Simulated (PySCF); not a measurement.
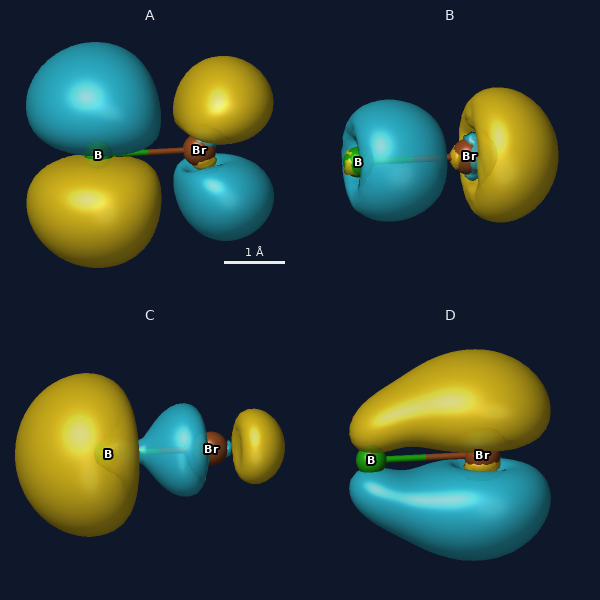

BBr (charge +1, doublet). Four frontier β-spin orbitals, each drawn at the value that holds 80 % of its norm (yellow and cyan are the two phases), in no order; of a degenerate pair one member is drawn.

The calculation used PBE0/def2-TZVPPD, non-relativistic Hamiltonian with scalar-relativistic core potentials where named, at a bond length of 1.754 Å in PySCF 2.14.0.

Label each orbital by symmetry, say whether it is occupied, and order them by energy.

Orbital B: σ, occupied in this spin, −20.89 eV; mainly on Br (65 %).
Orbital D: π, occupied in this spin, −17.39 eV; mainly on Br (85 %).
Orbital C: σ, empty in this spin, −11.27 eV; mainly on B (90 %).
Orbital A: π, empty in this spin, −8.75 eV; antibonding, with a node between the atoms.
